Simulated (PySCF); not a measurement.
## Electronic structure of C$_{5}$H$_{7}$AlClN in real space

Input file:

```
{"job": {"kind": "nmr", "xc": "PBE0", "basis": "pcSseg-1"}, "charge": 0, "multiplicity": 1}
C      3.977348     0.716194    -0.308969
N      3.040046     0.363509     0.249226
Al     1.199997    -0.343494     0.528568
Cl     1.407132    -2.300295    -0.012715
C      0.393324     0.975057    -0.787276
C     -0.892633     0.363579    -0.515564
C     -1.936382    -0.181074    -0.251872
C     -3.234337    -0.773408     0.002849
H      4.836731     1.056587    -0.823314
H      0.947296    -0.050952     2.009326
H      0.594924     0.942106    -1.861980
H      0.372559     2.021527    -0.472179
H     -3.652026    -0.372435     0.926466
H     -3.918923    -0.553981    -0.817845
H     -3.139471    -1.854932     0.102057
```

Launched as:

```sh
OMP_NUM_THREADS=1 python probes_run.py task.json out
```

Geometry: GFN2-xTB.

Level of theory: PySCF 2.14.0, PBE0/pcSseg-1, SCF density, gas phase, non-relativistic.

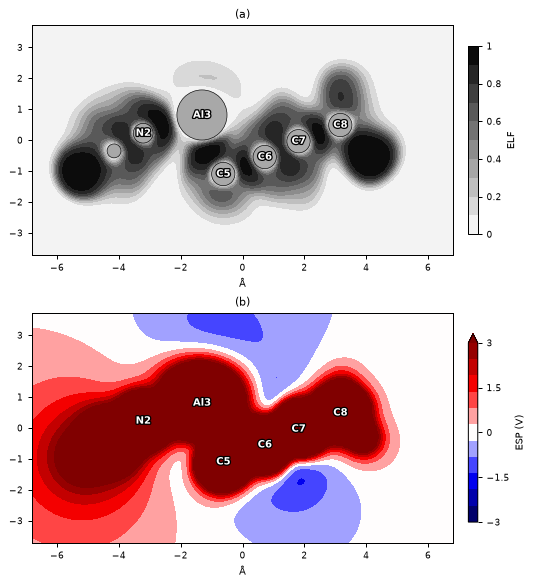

Figure 1. (a) electron localisation function; (b) molecular electrostatic potential on the plane of atoms N2, Al3 and C5. Grey discs cover the atomic cores in the ELF map.

Q: What do the fields say about this system?

A:
- The plane passes through N, Al and C nuclei.
- C–C (1.21 Å): the ELF peaks at about 0.85 between the atoms; a short, multiple covalent bond.
- Al–N (1.99 Å): the ELF peaks at about 0.95 in the valence shell of N, 0.7 Å from its nucleus, and is about 0.60 at the midpoint.
- C–Al (2.03 Å): the ELF peaks at about 0.95 between the atoms, as expected for a polar covalent bond.
- In this plane, outside the dense part of the molecule, the potential is most negative (−1.4 V) near C6.

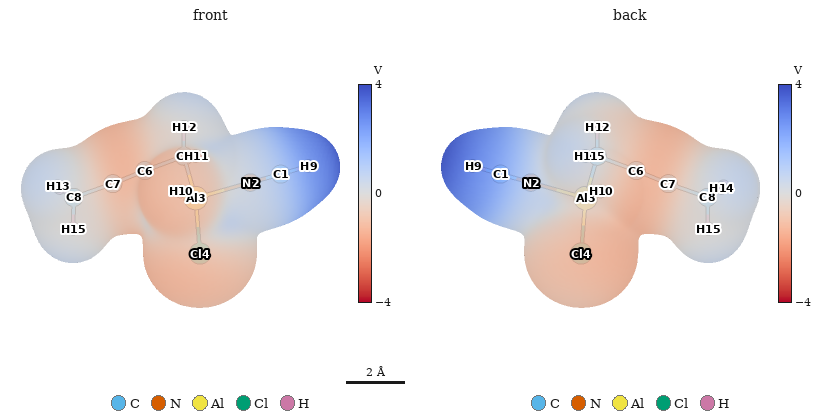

Figure 2. The electrostatic potential painted on the density surface at 0.002 e/bohr³, seen from the front and from behind; red is negative and blue positive.

Q: Describe the electrostatic potential map.

A: The most negative region (about −1.3 V) lies over Cl4, C6 and C7, the most positive (about +3.5 V) over H9.

Cost: the PBE0/pcSseg-1 NMR shielding run behind this (15 atoms in its input) took 39 s of wall time on one thread of Arm Neoverse V2, with a peak memory of 0.96 GiB. The host was shared, so the time is rough.
